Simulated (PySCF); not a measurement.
# C8H15P: what the fields show

Input file:

```
{"job": {"kind": "nmr", "xc": "PBE0", "basis": "pcSseg-1"}, "charge": 0, "multiplicity": 1}
C      3.165759    -0.465965    -1.651267
C      1.848952    -0.571652    -1.652000
C      0.964105    -0.107530    -0.548713
C     -0.012730    -1.186285    -0.074708
C     -1.165636    -0.485339     0.639773
C     -2.301039    -1.436145     0.998209
C     -1.623579     0.617857    -0.314315
P     -0.110823     1.351873    -1.125667
C      0.363928     2.561179     0.197849
H      3.767435    -0.801875    -2.478470
H      3.698611    -0.033975    -0.819268
H      1.338062    -1.005967    -2.502372
H      1.577577     0.242112     0.289038
H     -0.405205    -1.730985    -0.937217
H      0.492218    -1.901154     0.577755
H     -0.782923    -0.033057     1.561499
H     -1.951618    -2.207983     1.680750
H     -2.689165    -1.918460     0.103110
H     -3.114671    -0.895633     1.477460
H     -2.248352     0.187853    -1.102309
H     -2.203348     1.397187     0.182424
H      0.267460     2.133140     1.194160
H      1.392896     2.875141     0.031601
H     -0.279646     3.435429     0.113697
```

Run with:

```sh
OMP_NUM_THREADS=1 python probes_run.py task.json out
```

Geometry: GFN2-xTB.

Computed with PySCF 2.14.0, PBE0/pcSseg-1, SCF density, gas phase, non-relativistic.

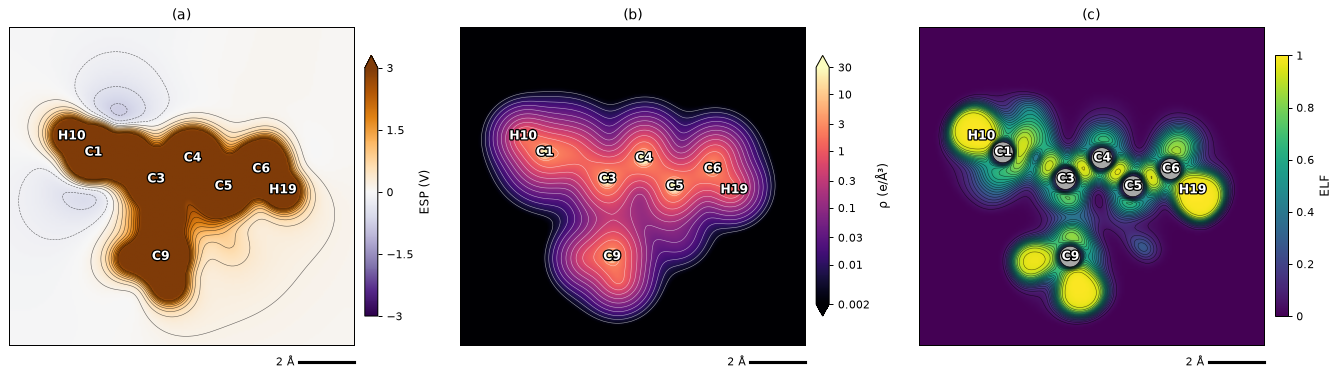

Figure 1. (a) molecular electrostatic potential; (b) electron density; (c) electron localisation function on the plane of atoms C3, C4 and C5. Grey discs cover the atomic cores in the ELF map.

**What do the fields say about this system?**

The section cuts through C and H sites. C–H (1.08 Å): ρ is about 2 e/Å³ halfway; the ELF climbs to about 1 towards the hydrogen, as it does in any bond to H: an ordinary covalent bond to hydrogen. C–C (1.53 Å): ρ is about 1.6 e/Å³ halfway; the ELF peaks at about 0.95 between the atoms; localised, covalent bonding. Outside the dense part of the molecule the potential is most negative (−0.8 V) near C2, which lies off the plane.

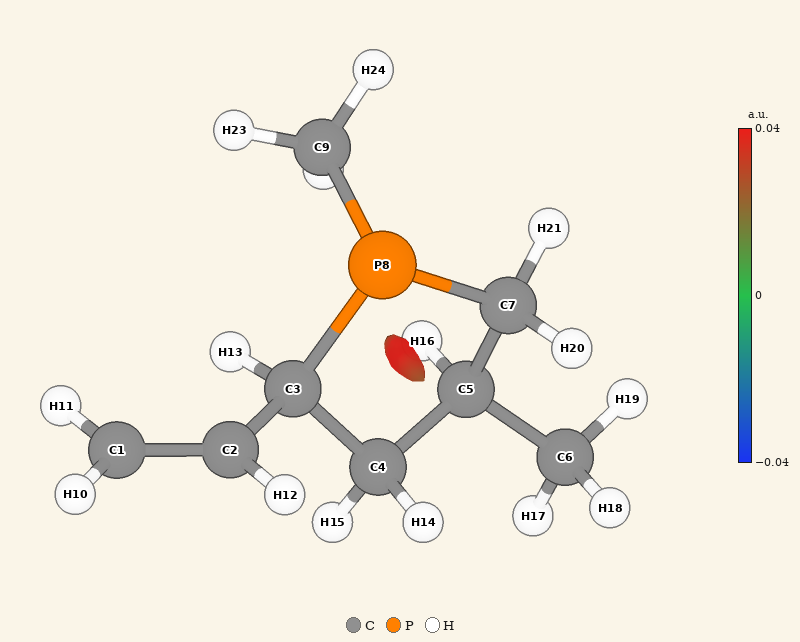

Figure 2. Non-covalent interaction (NCI) plot: the surface where the reduced density gradient is 0.4, for densities under 0.05 a.u., coloured by sign(λ₂)ρ; seen at a tilt.

**What holds or crowds the atoms apart from the covalent bonds?**

- Between H22 and C9 on one side and H16 and C5 on the other: a weak contact, attractive (blue-green) on one side and crowded (olive to red) on the other
- Inside the ring or cage of C3, C4, C5, C7 and P8: steric crowding (red)

Time and hardware: the PBE0/pcSseg-1 NMR shielding run behind this (24 atoms in its input) took 2.6 min of wall time on one thread of AMD EPYC, with a peak memory of 1.1 GiB. The host was shared with other jobs.
